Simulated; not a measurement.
C2H6Cu2

| atom | x (Å) | y (Å) | z (Å) |
| --- | --- | --- | --- |
| Cu | -0.5340 | 0.8108 | -0.4062 |
| C | -1.1147 | -0.4337 | 1.4504 |
| Cu | 0.5727 | -0.9074 | 0.4784 |
| C | 1.1100 | 0.4486 | -1.4624 |
| H | -0.9051 | -0.1561 | 2.4965 |
| H | -1.8208 | -1.2804 | 1.4545 |
| H | -1.7525 | 0.4280 | 1.0812 |
| H | 0.8817 | 0.1829 | -2.5082 |
| H | 1.7973 | 1.3111 | -1.4701 |
| H | 1.7655 | -0.4038 | -1.1140 |

Geometry: PBE0-D4/def2-SVP.

These are results of RKS PBE0-D4/def2-TZVP, not measurements.

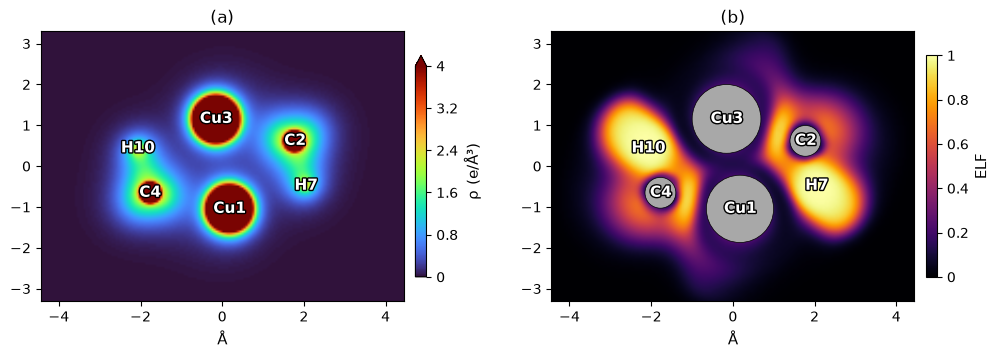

Figure 1. (a) electron density; (b) electron localisation function on the plane of atoms Cu3, C2 and H7. Grey discs cover the atomic cores in the ELF map.

**Describe what can be read from this map.**

The section cuts through Cu, C and H sites.
C–Cu (1.99 Å): ρ is about 0.68 e/Å³ halfway; the ELF peaks at about 0.90 in the valence shell of C, 0.7 Å from its nucleus, and is about 0.35 at the midpoint.
Cu–Cu (2.23 Å): the density is about 0.4 e/Å³ at the midpoint; the ELF is about 0.15 at the midpoint.
C–H (1.13 Å): the density is about 1.7 e/Å³ at the midpoint; the ELF climbs to about 1 towards the hydrogen, as it does in any bond to H (an ordinary covalent bond to hydrogen).
Cu–H (1.96 Å): ρ at the midpoint is about 0.36 e/Å³; the ELF climbs to about 1 towards the hydrogen.

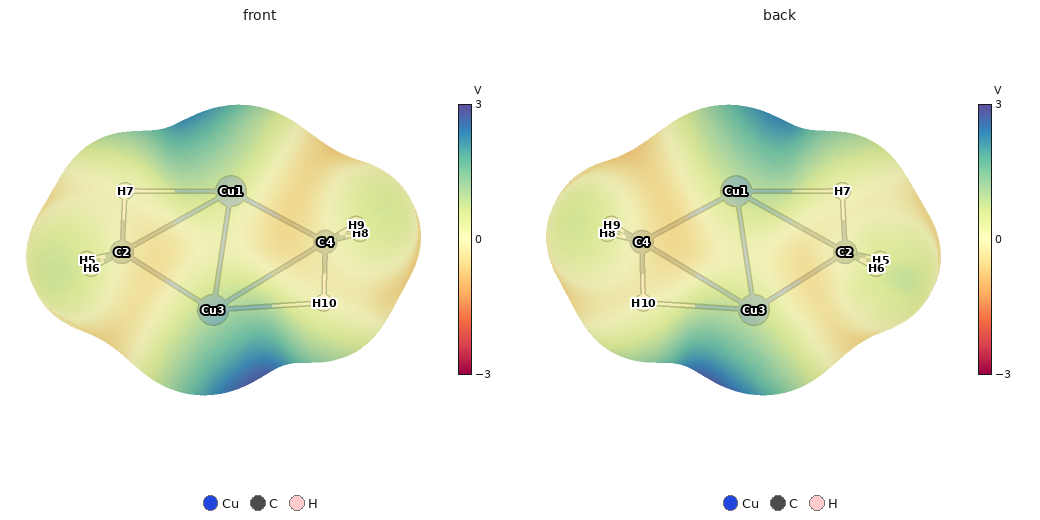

Figure 2. The molecular electrostatic potential painted on the density surface at 0.004 e/bohr³, seen from the front and from behind; the colour scale runs from red (negative) to blue (positive).

**Which sites attract a positive test charge, and which a negative one?**

A positive charge is drawn to the negative regions and a negative charge to the positive ones. The most negative region (about −0.7 V, or −16 kcal/mol for a unit charge) lies over C4, the most positive (about +2.7 V, or +62 kcal/mol for a unit charge) over Cu3.

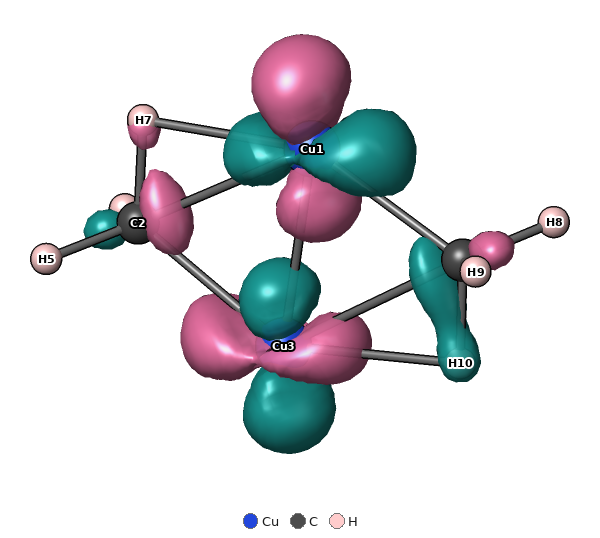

Figure 3. The HOMO−1 at ±0.15 Å⁻³ᐟ² (teal and pink are the two phases), seen at a tilt.

**What is the character of this orbital?**

It lies mainly on Cu1 (about 50 %) and Cu3 (about 35 %). Its energy is −6.90 eV.

The PBE0-D4/def2-TZVP single point behind this (10 atoms in its input) took 3.4 s on 4 threads of Arm Neoverse V2. Launch command: `dft run in.yaml --threads 4 --pin off --events-out ev --progress --plain --max-ram 3916MiB`. The host was shared with other jobs. The program was a development build.
